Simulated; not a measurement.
# The I–V curve of a HfB2/Li2O/ZrB2 junction

Aim: the current through HfB2/Li2O/ZrB2 at finite bias, with the potential solved under that bias. The lower electrode is HfB2 AlB2(0001), the upper one ZrB2 AlB2(0001); the barrier is Li2O fluorite(111) (whole trilayers). In the first transport cell, after relaxation, the nearest pair of electrode and barrier is Hf–Li at 3.40 Å, at a slant, at the lower face and B–Li at 2.59 Å, along the normal, at the upper one. All share a net of side 3.274 Å, which strains the lower electrode by +3.9 %, the upper one by +3.0 % and the barrier by +0.0 %, against typed lattice constants near PBE's. The first steps treat the bulk electrodes alone.

Program: an electronic-structure code. Level of theory: PBE DFT, plane waves, PAW files, in the first sound run; inputs show where later runs differ. Results are calculated unless marked as measured.

### 1. Set-up

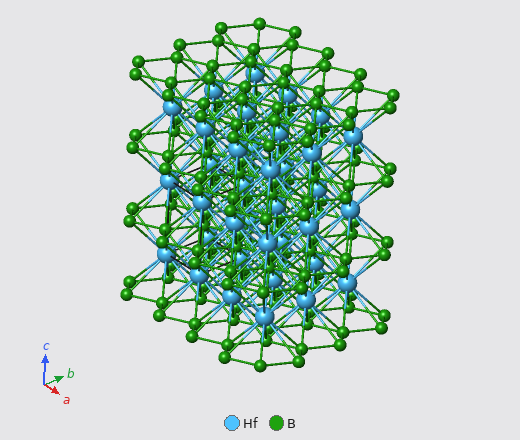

Start, viewed slightly off an axis; hafnium blue, boron green. 3×2×2 cells are drawn. Some periodic images of atoms are drawn too.

### 2. The strained electrode, electrode HfB2 AlB2(0001)

The electrode is held to the junction's net and relaxed along the normal; its spacing is used for the ideal lead layers.

File input.yaml:

```yaml
crystal:
  lattice:
    - [3.274, 0.0, 0.0]
    - [-1.637, 2.835367172, 0.0]
    - [0.0, 0.0, 3.3938311111]
  atoms:
    - { symbol: Hf, position: [0.0, 0.0, 0.0] }
    - { symbol: B, position: [0.3333333333, 0.6666666667, 0.5] }
    - { symbol: B, position: [0.6666666667, 0.3333333333, 0.5] }
kpoints:
  mp_grid: { grid: [12, 12, 9] }
scf:
  occupations: { method: fermi_dirac, width: 0.1 }
  max_iter: 150
hamiltonian:
  xc: pbe
relax:
  f_tol: 0.01
  max_steps: 40
  cell: { fix: [a, b, angles] }
```

Launch:

```
dft run input.yaml --threads 4 --pin off --max-ram 16384MiB --backend cpu --events-out ev --progress --plain --runs-dir out
```

Numbers of over 12 decimals in the logs are rounded to 6 here.

The log of the run:

```text
Engine: dft, aarch64-unknown-linux-gnu
Pseudopotentials: kind: paw
Pseudopotential: Hf, paw, valence charge 26, recommended cutoff 420 eV (normal), Hf.paw
Pseudopotential: B, paw, valence charge 3, recommended cutoff 420 eV (normal), B.paw
Functional definition: PBE
  parameter kappa = 0.804
  parameter beta = 0.066725
  exchange = pbe_x(kappa = kappa, mu = beta*pi^2/3)
  correlation = pbe_c(beta = beta)
Crystal: 3 atoms, lattice volume = 31.505 Å³
Basis set: ecut = 420 eV, 635 PW (Γ), exchange–correlation on 48×48×48 points (8 copies of the dense FFT grid, shifted against one another)
Bands: 20, of which v1, the nominal top of the filled ones, is band 16 counted from 1 (15 counted from 0)
Symmetry: 24 space group operations
Space group: P6/mmm (ITA 191), of the structure as read, at distance tolerance 3.2e-5 Å
k-points: 95 of 1296
Non-local potential: Hf, projectors of the file, l = 0: 3, l = 1: 2, l = 2: 2, l = 3: 3
Non-local potential: B, projectors of the file, l = 0: 2, l = 1: 2, l = 2: 1
PAW form: soft (Blöchl's): semilocal exchange-correlation on the pseudo side does not see the compensation charge
PAW one-centre angular grid: Hf, 590 points (default); XC on 64 Gauss nodes
PAW one-centre angular grid: B, 110 points (default); XC on 64 Gauss nodes
Initial density: superposition of atomic densities (neutral atoms: chi_scale 0, normalization atom), corrected by the library's trained network
Initial wavefunctions: pseudopotential atomic-orbital guess
Functional: x = pbe(κ = 0.804, μ = 0.219515), c = pbe(β = 0.066725)
SCF iter   1: F=—  HF=-16036.051016 eV  |F-HF|=—  |Δ(HF+E_count)|=         —  Δρ=2.49e-3  dr2=2.86e-3  ethr=1.77e-3  ⟨swp⟩=4.0  Hψ=7339  notcnv=0
preconditioner: auto → none  [metal: Δε(μ)=0.027 eV  Ē_g=17.241 eV  σ=0.100 eV  W_gap=0.07  n_scr=8 (ndim 8)  ℏωp=36.2 eV  f_vac=0.000  D(μ)=0.31/eV (n_scr^D=0)  sad-step TF]
SCF iter   2: F=—  HF=-16036.050569 eV  |F-HF|=—  |Δ(HF+E_count)|=   4.48e-4  Δρ=1.44e-3  dr2=1.05e-3  ethr=8.92e-6  ⟨swp⟩=2.0  Hψ=3051  notcnv=0
SCF iter   3: F=—  HF=-16036.050270 eV  |F-HF|=—  |Δ(HF+E_count)|=   2.99e-4  Δρ=1.55e-4  dr2=8.83e-6  ethr=3.27e-6  ⟨swp⟩=2.0  Hψ=2509  notcnv=0
SCF iter   4: F=—  HF=-16036.050289 eV  |F-HF|=—  |Δ(HF+E_count)|=   1.94e-5  Δρ=9.91e-5  dr2=4.49e-6  ethr=2.76e-8  ⟨swp⟩=2.1  Hψ=3482  notcnv=0
SCF iter   5: F=—  HF=-16036.050287 eV  |F-HF|=—  |Δ(HF+E_count)|=   2.37e-6  Δρ=2.85e-5  dr2=4.66e-7  ethr=1.40e-8  ⟨swp⟩=2.0  Hψ=3372  notcnv=0
SCF iter   6: F=-16036.050287 eV  HF=-16036.050287 eV  |F-HF|=2.86e-8  |Δ(HF+E_count)|=   1.30e-7  Δρ=8.59e-6  dr2=3.16e-8  ethr=3.13e-10  ⟨swp⟩=4.6  Hψ=7373  notcnv=0
SCF 1 converged in 6 iterations: F = -16036.050287 eV  dr2 = 3.16e-8
  greatest PAW one-centre occupation: 0.998 electrons in one spin orbital (limit 2), on the Hf atom at site 0 (counted from 0), in its partial waves of l = 0
relax step   1: F+E_penalty+E_count = -16036.05028657 eV  Δ(F+E_penalty+E_count) = +0.000e0 eV  max|allowed force component| = 1.665e-16 eV/Å  Δτ_max = 0.0000 Å  P = -12.790 GPa  Ω = 31.505 Å³  fix = [a, b, alpha, beta, gamma]  reactions: a -20.253, b -20.253 GPa  (6 SCF iters, dr2 threshold 1.00e-7 eV, accepted)
Crystal: 3 atoms, lattice volume = 31.831 Å³
Initial density: handed on by an earlier stage of this run
Initial wavefunctions: those handed on with the density
iter 1 solved again at ethr=1.18e-6 eV; its pass at ethr=3.10e-3 eV (dr2=3.76e-4 eV) is discarded
SCF iter   1: F=—  HF=-16036.050181 eV  |F-HF|=—  |Δ(HF+E_count)|=         —  Δρ=9.86e-4  dr2=3.86e-4  ethr=1.18e-6  ⟨swp⟩=2.0  Hψ=10535  notcnv=0
preconditioner: auto → none  [metal: Δε(μ)=0.127 eV  Ē_g=17.231 eV  σ=0.100 eV  W_gap=0.31  n_scr=8 (ndim 8)  ℏωp=36.0 eV  f_vac=0.000  D(μ)=0.29/eV (n_scr^D=0)]
SCF iter   2: F=—  HF=-16036.050063 eV  |F-HF|=—  |Δ(HF+E_count)|=   1.19e-4  Δρ=3.93e-4  dr2=4.90e-5  ethr=1.18e-6  ⟨swp⟩=2.0  Hψ=3326  notcnv=0
SCF iter   3: F=—  HF=-16036.050068 eV  |F-HF|=—  |Δ(HF+E_count)|=   5.65e-6  Δρ=1.84e-4  dr2=5.68e-6  ethr=1.53e-7  ⟨swp⟩=2.0  Hψ=3056  notcnv=0
SCF iter   4: F=—  HF=-16036.050068 eV  |F-HF|=—  |Δ(HF+E_count)|=   7.17e-7  Δρ=7.68e-5  dr2=9.12e-7  ethr=1.78e-8  ⟨swp⟩=2.0  Hψ=3413  notcnv=0
SCF iter   5: F=-16036.050068 eV  HF=-16036.050068 eV  |F-HF|=3.67e-8  |Δ(HF+E_count)|=   1.56e-7  Δρ=1.70e-5  dr2=2.42e-8  ethr=9.37e-10  ⟨swp⟩=4.4  Hψ=7090  notcnv=0
SCF 2 converged in 5 iterations: F = -16036.050068 eV  dr2 = 2.42e-8
relax step   2: F+E_penalty+E_count = -16036.05006780 eV  Δ(F+E_penalty+E_count) = +2.188e-4 eV  max|allowed force component| = 2.837e-16 eV/Å  Δτ_max = 0.0000 Å  P = -14.780 GPa  Ω = 31.831 Å³  energy of the carried Pulay correction = -3.580e-4 eV  fix = [a, b, alpha, beta, gamma]  reactions: a -21.189, b -21.189 GPa  (5 SCF iters, dr2 threshold 3.00e-7 eV, accepted)
Crystal: 3 atoms, lattice volume = 31.675 Å³
iter 1 solved again at ethr=2.37e-7 eV; its pass at ethr=3.10e-3 eV (dr2=7.59e-5 eV) is discarded
SCF iter   1: F=—  HF=-16036.051222 eV  |F-HF|=—  |Δ(HF+E_count)|=         —  Δρ=4.57e-4  dr2=8.23e-5  ethr=2.37e-7  ⟨swp⟩=2.2  Hψ=10452  notcnv=0
preconditioner: auto → none  [metal: Δε(μ)=0.082 eV  Ē_g=17.228 eV  σ=0.100 eV  W_gap=0.20  n_scr=8 (ndim 8)  ℏωp=36.1 eV  f_vac=0.000  D(μ)=0.30/eV (n_scr^D=0)]
SCF iter   2: F=—  HF=-16036.051216 eV  |F-HF|=—  |Δ(HF+E_count)|=   5.84e-6  Δρ=1.78e-4  dr2=9.78e-6  ethr=2.37e-7  ⟨swp⟩=2.0  Hψ=3335  notcnv=0
SCF iter   3: F=—  HF=-16036.051213 eV  |F-HF|=—  |Δ(HF+E_count)|=   2.45e-6  Δρ=8.39e-5  dr2=1.20e-6  ethr=3.06e-8  ⟨swp⟩=2.0  Hψ=3056  notcnv=0
SCF iter   4: F=-16036.051213 eV  HF=-16036.051213 eV  |F-HF|=1.78e-8  |Δ(HF+E_count)|=   2.20e-7  Δρ=3.17e-5  dr2=1.21e-7  ethr=9.37e-10  ⟨swp⟩=4.7  Hψ=7333  notcnv=0
SCF 3 converged in 4 iterations: F = -16036.051213 eV  dr2 = 1.21e-7
relax step   3: F+E_penalty+E_count = -16036.05121307 eV  Δ(F+E_penalty+E_count) = -1.145e-3 eV  max|allowed force component| = 2.837e-16 eV/Å  Δτ_max = 0.0000 Å  P = -13.843 GPa  Ω = 31.675 Å³  energy of the carried Pulay correction = -1.869e-4 eV  fix = [a, b, alpha, beta, gamma]  reactions: a -20.752, b -20.752 GPa  (4 SCF iters, dr2 threshold 3.00e-7 eV, accepted)
Initial wavefunctions: pseudopotential atomic-orbital guess (no wavefunctions were taken with the density)
iter 1 solved again at ethr=4.25e-9 eV; its pass at ethr=3.10e-3 eV (dr2=1.36e-6 eV) is discarded
SCF iter   1: F=—  HF=-16036.051386 eV  |F-HF|=—  |Δ(HF+E_count)|=         —  Δρ=3.27e-5  dr2=1.24e-7  ethr=4.25e-9  ⟨swp⟩=4.0  Hψ=13901  notcnv=0
preconditioner: auto → none  [metal: Δε(μ)=0.082 eV  Ē_g=17.232 eV  σ=0.100 eV  W_gap=0.20  n_scr=8 (ndim 8)  ℏωp=36.1 eV  f_vac=0.000  D(μ)=0.30/eV (n_scr^D=0)]
SCF iter   2: F=—  HF=-16036.051407 eV  |F-HF|=—  |Δ(HF+E_count)|=   2.09e-5  Δρ=1.73e-5  dr2=3.72e-8  ethr=3.88e-10  ⟨swp⟩=2.0  Hψ=3422  notcnv=0
SCF iter   3: F=—  HF=-16036.051407 eV  |F-HF|=—  |Δ(HF+E_count)|=   3.74e-8  Δρ=7.02e-6  dr2=2.70e-8  ethr=1.16e-10  ⟨swp⟩=2.0  Hψ=3335  notcnv=0
SCF iter   4: F=—  HF=-16036.051407 eV  |F-HF|=—  |Δ(HF+E_count)|=   1.11e-8  Δρ=1.41e-6  dr2=2.39e-10  ethr=8.45e-11  ⟨swp⟩=2.0  Hψ=3428  notcnv=0
SCF iter   5: F=-16036.051407 eV  HF=-16036.051407 eV  |F-HF|=1.82e-11  |Δ(HF+E_count)|=  2.26e-10  Δρ=3.23e-7  dr2=1.61e-11  ethr=1.00e-12  ⟨swp⟩=6.2  Hψ=9613  notcnv=0
SCF 4 converged in 5 iterations: F = -16036.051407 eV  dr2 = 1.61e-11
relax step   4: F+E_penalty+E_count = -16036.05140731 eV  Δ(F+E_penalty+E_count) = -1.942e-4 eV  max|allowed force component| = 2.035e-16 eV/Å  Δτ_max = 0.0000 Å  P = -13.836 GPa  Ω = 31.675 Å³  fix = [a, b, alpha, beta, gamma]  reactions: a -20.748, b -20.748 GPa  stress off target by 1.20e-2 GPa on what of the cell is left free  SCF on the basis re-selected at this cell (its energy is not comparable with the rows above)  (5 SCF iters)
basis re-selected at this cell: Δ(F+E_penalty+E_count) = -1.942e-4 eV, ΔP = +0.007 GPa vs the last step (what re-selecting the basis moved, of the pressure what is left beyond the Pulay correction that the steps carried, after the strain that the cell walked since its last selection, with what the two solves' SCF thresholds leave and, on support functions, any second-order correction that the steps lacked; it is no m [...]
SCF converged after 5 iterations
Free energy (F): -16036.051407 eV
Harris-Foulkes:  -16036.051407 eV  (|F-HF|=1.82e-11)
Internal energy: -16036.041347 eV  (E = F + TS)
E sigma→0 (E₀):  -16036.046377 eV
Entropy (-TS):   -0.010061 eV (-3.354 meV/atom)
Fermi energy:    19.266423 eV
--- Per-component energies (eV) ---
  E_band       = 85.483441
  E_kinetic    = 519.287821
  E_local      = -5421.911382  (includes V_loc(G=0)·N_el)
  E_nonlocal   = -1222.661396
  E_hartree    = 2567.849611
  E_xc         = -364.765237
  E_vxc        = -343.377620  (∫ρ·V_xc dr)
  E_paw        = -7084.383405  (= ΣΔE_a)
  E_vpaw       = 1418.446892  (= ΣTr[D̂ρ^β])
  E_aug_tail   = -0.000009  (compensation charges beyond the density's cutoff)
  E_ewald      = -5029.457350
  E_smearing   = -0.010061  (= −TS)
  E_closure    = -0.000000  (closes the sum)
  Σ components = -16036.051407   (vs F -16036.051407, Δ=0.00e0)
--- Forces (eV/Å), atoms counted from 1 ---
  atom   1  Hf    -0.00000000     0.00000000     0.00000000
  atom   2  B     -0.00000000    -0.00000000    -0.00000000
  atom   3  B      0.00000000     0.00000000     0.00000000
  max |Σ_I F_I| component: 3.70e-17 eV/Å
--- Stress (GPa, compression-positive) ---
      -20.747812       0.000000      -0.000000
        0.000000     -20.747812      -0.000000
       -0.000000      -0.000000      -0.012043
  P = ⅓ Tr σ = -13.8359 GPa (-138.359 kbar)
--- Relaxed structure (3 steps of the walk, 3 accepted, 1 SCFs on fresh bases) ---
  F+E_penalty+E_count = -16036.05140731 eV   max|allowed force component| = 2.035e-16 eV/Å   (the final SCF, on the basis selected at the relaxed cell)
  cell:  # Å, volume = 31.6748 Å³
    - [3.274000, 0, 0.0]
    - [-1.637000, 2.835367, 0.0]
    - [0.0, 0.0, 3.412133]
  atoms:
    - { symbol: Hf, position: [0, 0, 0] }
    - { symbol: B, position: [0.333333, 0.666667, 0.5] }
    - { symbol: B, position: [0.666667, 0.333333, 0.5] }
```

It took 3.9 s on 4 threads of Arm Neoverse V1, shared host; peak memory 0.38 GiB; 12 s of CPU time.

Step by step:

```tsv
step	energy less that of the first step (eV)	largest force component (eV/Å)	pressure (GPa)	volume (Å³)
1	0.0000	0.0000	-12.79	31.50
2	0.0002	0.0000	-14.78	31.83
3	-0.0009	0.0000	-13.84	31.67
4*	-0.0011	0.0000	-13.84	31.67
```

Relaxation steps marked * repeat the geometry before them on a plane-wave basis chosen anew for their cell, so energy and pressure can jump there.

Forces are held to the 24 operations that the run works with; a distortion that breaks them can't arise in this run.

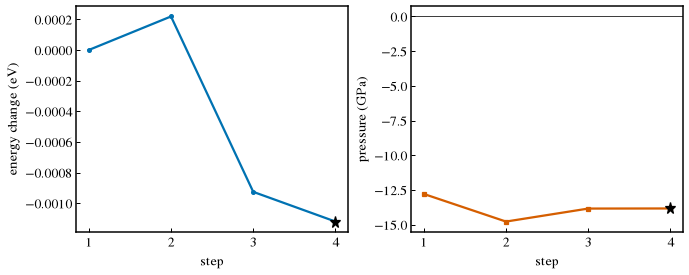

Energy and pressure along the relaxation. Stars mark steps on a basis chosen anew.

```tsv
conventional cell, symmetrised	before	after	change
a (Å)	3.274	3.274	+0.0 %
b (Å)	3.274	3.274	+0.0 %
c (Å)	3.394	3.412	+0.5 %
volume (Å³/atom)	10.50	10.56	+0.5 %
```

Final coordinates:

```xyz
3
Lattice="3.2740 0.0000 0.0000 -1.6370 2.8354 0.0000 0.0000 0.0000 3.4121" Properties=species:S:1:pos:R:3 pbc="T T T"
Hf    0.0000    0.0000    0.0000
B     0.0000    1.8902    1.7061
B     1.6370    0.9451    1.7061
```

This step gave:

```yaml
free_energy: -16036.0514 eV
fermi_energy: 19.27 eV
pressure: -13.84 GPa
```

### 3. The strained electrode, electrode ZrB2 AlB2(0001)

System of this step: ZrB2. It takes space group P6/mmm (No. 191, hexagonal). The conventional cell has a = 3.274 Å, b = 3.274 Å, c = 3.477 Å, α = 90.00°, β = 90.00°, γ = 120.00°. Nearest to Zr lie 12 B at 2.57 Å. Nearest to B lie 3 B at 1.89 Å and 6 Zr at 2.57 Å. Farther neighbours are not listed.

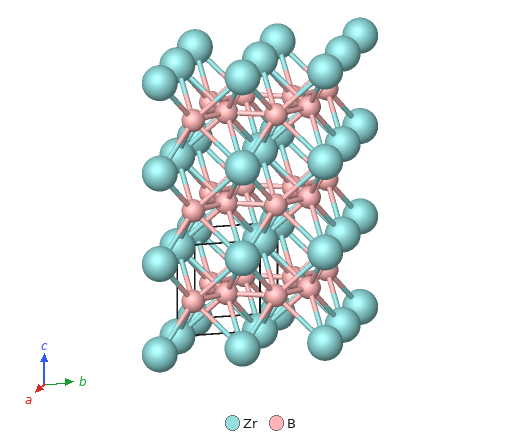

The cell of this step (zirconium light teal, boron pink). 2×2×3 cells are drawn. Some periodic images of atoms are drawn too.

The electrode is held to the junction's net and relaxed along the normal; its spacing is used for the ideal lead layers.

input.yaml, the sections that differ from step 2:

```yaml
crystal:
  lattice:
    - [3.274, 0.0, 0.0]
    - [-1.637, 2.835367172, 0.0]
    - [0.0, 0.0, 3.4765440252]
  atoms:
    - { symbol: Zr, position: [0.0, 0.0, 0.0] }
    - { symbol: B, position: [0.3333333333, 0.6666666667, 0.5] }
    - { symbol: B, position: [0.6666666667, 0.3333333333, 0.5] }
# kpoints, scf, hamiltonian, relax: as in step 2
```

The log of the run:

```text
[...]
Crystal: 3 atoms, lattice volume = 32.273 Å³
Basis set: ecut = 420 eV, 635 PW (Γ), exchange–correlation on 48×48×48 points (8 copies of the dense FFT grid, shifted against one another)
Bands: 13, of which v1, the nominal top of the filled ones, is band 9 counted from 1 (8 counted from 0)
Symmetry: 24 space group operations
[...]
k-points: 95 of 1296
[...]
SCF iter   1: F=—  HF=-4498.622689 eV  |F-HF|=—  |Δ(HF+E_count)|=         —  Δρ=1.90e-3  dr2=1.31e-3  ethr=1.77e-3  ⟨swp⟩=4.7  Hψ=5976  notcnv=0
[...]
SCF iter   6: F=-4498.622489 eV  HF=-4498.622489 eV  |F-HF|=1.26e-9  |Δ(HF+E_count)|=   4.30e-8  Δρ=2.77e-6  dr2=2.24e-9  ethr=5.56e-10  ⟨swp⟩=4.0  Hψ=4167  notcnv=0
SCF 1 converged in 6 iterations: F = -4498.622489 eV  dr2 = 2.24e-9
[...]
relax step   1: F+E_penalty+E_count = -4498.62248858 eV  Δ(F+E_penalty+E_count) = +0.000e0 eV  max|allowed force component| = 1.357e-16 eV/Å  Δτ_max = 0.0000 Å  P = -10.377 GPa  Ω = 32.273 Å³  fix = [a, b, alpha, beta, gamma]  reactions: a -15.837, b -15.837 GPa  (6 SCF iters, dr2 threshold 1.00e-7 eV, accepted)
Crystal: 3 atoms, lattice volume = 32.365 Å³
[...]
SCF iter   4: F=-4498.622371 eV  HF=-4498.622371 eV  |F-HF|=8.15e-9  |Δ(HF+E_count)|=   4.14e-8  Δρ=1.78e-5  dr2=5.05e-8  ethr=1.67e-9  ⟨swp⟩=3.9  Hψ=3542  notcnv=0
SCF 2 converged in 4 iterations: F = -4498.622371 eV  dr2 = 5.05e-8
relax step   2: F+E_penalty+E_count = -4498.62237102 eV  Δ(F+E_penalty+E_count) = +1.176e-4 eV  max|allowed force component| = 2.405e-16 eV/Å  Δτ_max = 0.0000 Å  P = -10.929 GPa  Ω = 32.365 Å³  energy of the carried Pulay correction = -1.065e-4 eV  fix = [a, b, alpha, beta, gamma]  (4 SCF iters, dr2 threshold 3.00e-7 eV, rejected (line search))
Crystal: 3 atoms, lattice volume = 32.317 Å³
[...]
SCF iter   6: F=-4498.622512 eV  HF=-4498.622512 eV  |F-HF|=1.82e-12  |Δ(HF+E_count)|=  2.09e-11  Δρ=8.57e-8  dr2=8.46e-13  ethr=1.00e-12  ⟨swp⟩=5.4  Hψ=5123  notcnv=0
SCF 3 converged in 6 iterations: F = -4498.622512 eV  dr2 = 8.46e-13
relax step   3: F+E_penalty+E_count = -4498.62251198 eV  Δ(F+E_penalty+E_count) = -2.340e-5 eV  max|allowed force component| = 8.018e-17 eV/Å  Δτ_max = 0.0000 Å  P = -10.646 GPa  Ω = 32.317 Å³  energy of the carried Pulay correction = -5.160e-5 eV  fix = [a, b, alpha, beta, gamma]  reactions: a -15.967, b -15.967 GPa  (6 SCF iters, accepted)
[...]
SCF iter   1: F=—  HF=-4498.622554 eV  |F-HF|=—  |Δ(HF+E_count)|=         —  Δρ=8.59e-6  dr2=1.04e-9  ethr=6.67e-8  ⟨swp⟩=3.1  Hψ=9541  notcnv=0
eigensolver tolerance schedule: the retry pair's looser diagonalisation over-reported the residual by 11587.34 of it (diagonalisation noise at 0.33 of the residual, at the tolerance the schedule requests for it); recorded, not acted on — ethr = c·dr2/N_el stays at c = 1.0e-1
[...]
SCF iter   2: F=—  HF=-4498.622559 eV  |F-HF|=—  |Δ(HF+E_count)|=   4.94e-6  Δρ=4.32e-6  dr2=2.88e-10  ethr=5.75e-12  ⟨swp⟩=3.0  Hψ=2684  notcnv=0
[...]
SCF iter   4: F=-4498.622559 eV  HF=-4498.622559 eV  |F-HF|=5.46e-12  |Δ(HF+E_count)|=  3.50e-10  Δρ=2.12e-7  dr2=1.13e-11  ethr=1.00e-12  ⟨swp⟩=5.3  Hψ=4734  notcnv=0
SCF 4 converged in 4 iterations: F = -4498.622559 eV  dr2 = 1.13e-11
relax step   4: F+E_penalty+E_count = -4498.62255859 eV  Δ(F+E_penalty+E_count) = -4.661e-5 eV  max|allowed force component| = 2.159e-16 eV/Å  Δτ_max = 0.0000 Å  P = -10.644 GPa  Ω = 32.317 Å³  fix = [a, b, alpha, beta, gamma]  reactions: a -15.967, b -15.967 GPa  stress off target by 1.38e-3 GPa on what of the cell is left free  SCF on the basis re-selected at this cell (its energy is not comparable with the rows above)  (4 SCF iters)
[...]
SCF converged after 4 iterations
Free energy (F): -4498.622559 eV
[...]
Internal energy: -4498.612576 eV  (E = F + TS)
E sigma→0 (E₀):  -4498.617567 eV
Entropy (-TS):   -0.009982 eV (-3.327 meV/atom)
Fermi energy:    15.014358 eV
[...]
--- Stress (GPa, compression-positive) ---
      -15.966622      -0.000000       0.000000
        0.000000     -15.966622       0.000000
        0.000000       0.000000       0.001376
  P = ⅓ Tr σ = -10.6440 GPa (-106.440 kbar)
--- Relaxed structure (3 steps of the walk, 2 accepted, 1 SCFs on fresh bases) ---
[...]
cell:  # Å, volume = 32.3172 Å³
    - [3.274000, 0, 0.0]
    - [-1.637000, 2.835367, 0.0]
    - [0.0, 0.0, 3.481334]
  atoms:
    - { symbol: Zr, position: [0, 0, 0.0] }
    - { symbol: B, position: [0.333333, 0.666667, 0.5] }
    - { symbol: B, position: [0.666667, 0.333333, 0.5] }
```

The job ended after 3.1 s (4 threads; peak memory 0.36 GiB).

The steps of the relaxation:

```tsv
step	energy less that of the first step (eV)	largest force component (eV/Å)	pressure (GPa)	volume (Å³)
1	0.0000	0.0000	-10.38	32.27
2	0.0001	0.0000	-10.93	32.36
3	0.0000	0.0000	-10.65	32.32
4*	-0.0001	0.0000	-10.64	32.32
```

Relaxation steps marked * repeat the geometry before them on a plane-wave basis chosen anew for their cell, so energy and pressure can jump there. Relaxation step 2 was tried and not accepted.

The run keeps the 24 symmetry operations that it works with, so distortions that break them were not tested.

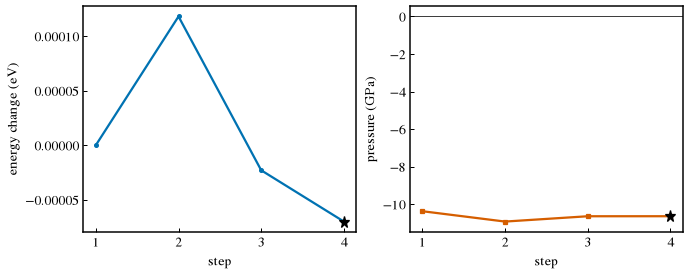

Energy and pressure along the relaxation. Stars mark steps on a basis chosen anew.

```tsv
conventional cell, symmetrised	before	after	change
a (Å)	3.274	3.274	+0.0 %
b (Å)	3.274	3.274	+0.0 %
c (Å)	3.477	3.481	+0.1 %
volume (Å³/atom)	10.76	10.77	+0.1 %
```

Final coordinates:

```
Zr B
1.0
     3.27400    0.00000    0.00000
    -1.63700    2.83537    0.00000
     0.00000    0.00000    3.48133
Zr B
1 2
Cartesian
  0.0000 0.0000 0.0000
  0.0000 1.8902 1.7407
  1.6370 0.9451 1.7407
```

Numbers from this step:

| Quantity | Value |
| --- | --- |
| free energy | -4498.6226 eV |
| Fermi energy | 15.01 eV |
| pressure | -10.64 GPa |

The cell grew by 0.1 % in volume.

(Part 1 of 4 ends here.)

[Logs are printed without paths, hosts, clocks, repeated set-up lines and the standing remarks that a program may print on its own settings, such as how far it seeks lower states.]

[Hosts, paths, dates, database ids (printed as entryN), source tags and the programs' standing remarks are cut or masked in the printed files.]
